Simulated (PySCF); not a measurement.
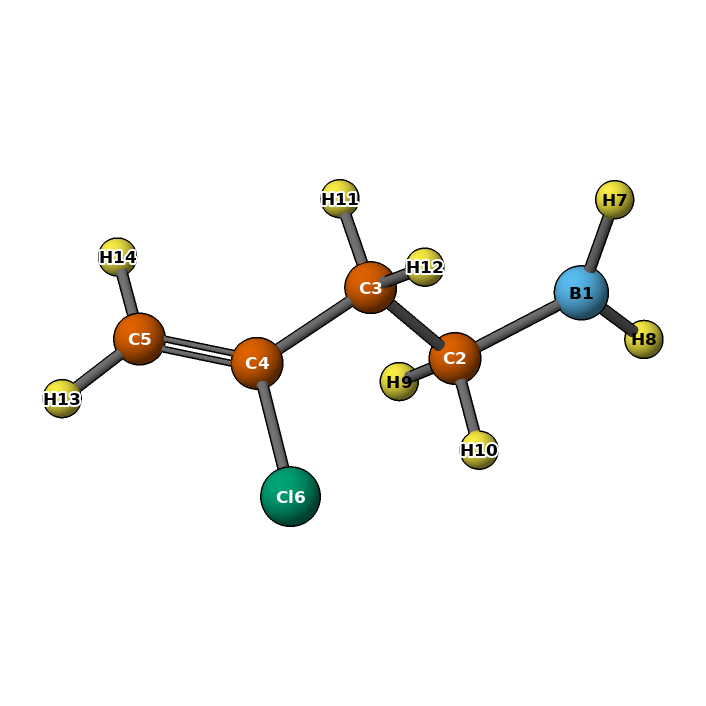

The questions are on Hirshfeld charges. The computed structure is the end point of a GFN2-xTB optimisation. No frequency run is at hand to confirm it as a minimum. Level of theory: PBE0/pcSseg-1, gas phase (PySCF 2.14.0).

> Which atom carries the highest charge (most positive or least negative)?

B1 (0.17 e).

> And the lowest?

C2 (−0.14 e).

Give the Hirshfeld charges atom by atom.

```csv
atom,value (e)
B1,0.17
C2,−0.14
C3,−0.07
C4,0.03
C5,−0.12
Cl6,−0.03
H7,−0.06
H8,−0.06
H9,0.04
H10,0.04
H11,0.05
H12,0.04
H13,0.05
H14,0.05
```

The geometry is semi-empirical. Around B such bond lengths and angles can be off by a tenth of an ångström or more and by several degrees, and values that hang on the shape move with them.

Time and hardware: the PBE0/pcSseg-1 NMR shielding run behind this (14 atoms in its input) needed 68 s on one thread of Intel Xeon at 2.5 GHz, with a peak memory of 0.71 GiB. The host was shared, so the time is rough.
